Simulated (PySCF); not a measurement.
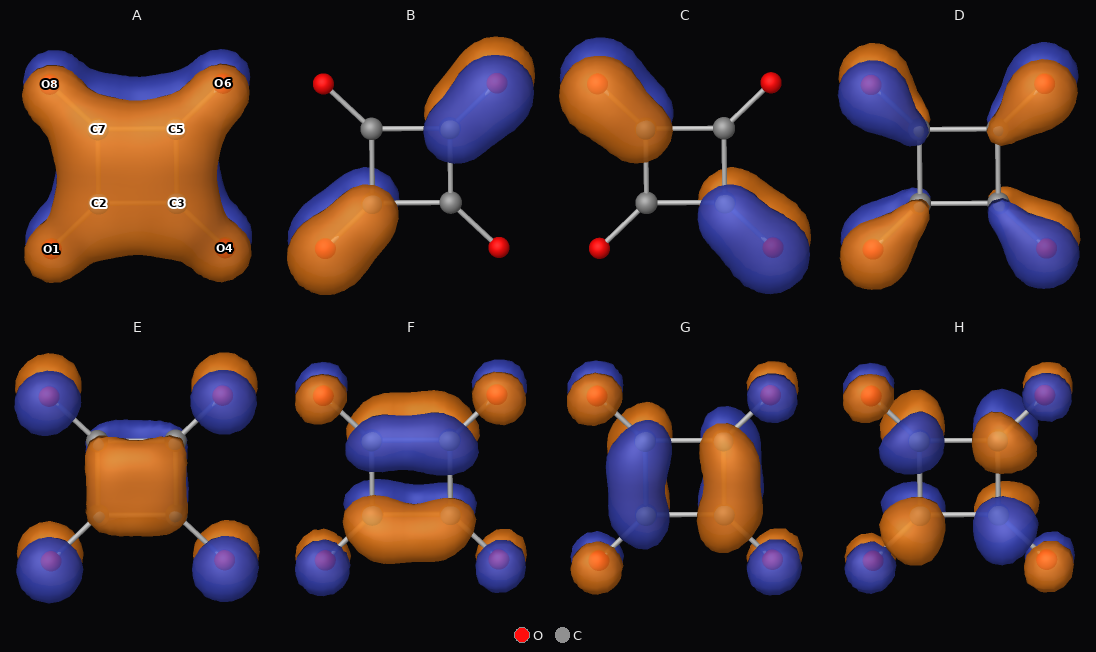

C$_{4}$O$_{4}$, charge −2, SMILES `O=C1C(=O)C([O-])=C1[O-]`. Natural orbitals of the π active space, CASSCF(10,8), singlet state, in order of falling occupation.

Computed with PySCF, 6-311G** basis, geometry: GFN2-xTB. No frequency check shows the geometry to be a minimum. The basis has no diffuse functions, which an anion needs.

The calculation's input:

```python
import numpy as np
from pyscf import gto, scf, dft, mcscf, mrpt
from pyscf.mcscf import avas

def solve(mol, dm0=None, hcore=None):
    mf = scf.ROHF(mol) if mol.spin else scf.RHF(mol)
    mf = mf.density_fit(auxbasis='def2-universal-jkfit')
    mf.conv_tol, mf.max_cycle = 1e-8, 80
    if hcore is not None:
        mf.get_hcore = lambda *args: hcore
    mf.kernel(dm0)
    if not mf.converged:
        mf = mf.newton().run(mf.mo_coeff, mf.mo_occ, max_cycle=30)
    assert mf.converged, 'SCF not converged'
    return mf

mol = gto.M(atom='''
O      1.62627     1.62639     0.00000
C      0.73304     0.73313     0.00000
C     -0.73311     0.73305     0.00000
O     -1.62644     1.62621     0.00000
C     -0.73302    -0.73311     0.00000
O     -1.62626    -1.62638     0.00000
C      0.73313    -0.73302     0.00000
O      1.62639    -1.62626     0.00000
''', basis='6-311g**', charge=-2, spin=0, verbose=4)
mf = solve(mol)
ncas, nel, orbs = avas.avas(mf, ['C 2pz', 'O 2pz'], threshold=0.5, openshell_option=3)
print('active space', nel, ncas)
assert 2 <= ncas <= 10, 'active space too large or empty'
mc = mcscf.CASSCF(mf, ncas, nel)
mc.natorb, mc.max_cycle_macro = True, 60
mc.fix_spin_(ss=mol.spin / 2 * (mol.spin / 2 + 1))
mc.kernel(orbs)
occ = mc.mo_occ[mc.ncore:mc.ncore + ncas]
print('natural occupations', occ.round(4))
e2 = mrpt.NEVPT(mc).kernel()
out = dict(c=mc.mo_coeff[:, mc.ncore:mc.ncore + ncas], occ=occ, e=mc.e_tot, e2=e2, ehf=mf.e_tot, ok=mc.converged, nel=nel, w0=abs(mc.ci).max() ** 2, dm=mc.make_rdm1())
# the other spin state at the same geometry
other = mol.copy().set(spin=2).build()
mo = scf.ROHF(other).density_fit(auxbasis='def2-universal-jkfit').run()
na = (nel + other.spin) // 2
m2 = mcscf.CASSCF(mo, ncas, (na, nel - na))
m2.natorb = True
m2.fix_spin_(ss=other.spin / 2 * (other.spin / 2 + 1))
m2.kernel(mc.mo_coeff)
e2o = mrpt.NEVPT(m2).kernel()
print('other state above this one / eV: CASSCF', (m2.e_tot - mc.e_tot) * 27.211386, 'NEVPT2', (m2.e_tot + e2o - mc.e_tot - e2) * 27.211386)
np.savez('result.npz', eo=m2.e_tot, e2o=e2o, oko=m2.converged, occo=m2.mo_occ[mc.ncore:mc.ncore + ncas], co=m2.mo_coeff[:, mc.ncore:mc.ncore + ncas], **out)
```

Command:

```sh
OMP_NUM_THREADS=1 python input.py
```

The run took 66 s on 1 thread of Intel(R) Xeon(R) 6975P-C (Granite Rapids) (shared host), peak memory 0.43 GiB.

> What are the natural occupation numbers?

A 1.99, B 1.98, C 1.98, D 1.97, E 1.93, F 0.07, G 0.07, H 0.02.

> How multiconfigurational is the state?

The leading determinant weighs 0.93; the effective number of unpaired electrons, Σ n²(2−n)², is 0.06; the most occupied of the weakly occupied orbitals holds 0.07 e, as in an ordinary closed-shell π system. The active space lowers the energy by 1.85 eV against Hartree–Fock.

> Where does the lowest triplet lie relative to the singlet, at this geometry and within this active space?

3.74 eV above it by strongly contracted NEVPT2 (+3.18 eV by CASSCF); a small basis tends to put such gaps a few tenths of an eV too high. This is a vertical energy for π states alone; a state that uses lone pairs or σ orbitals may lie lower.
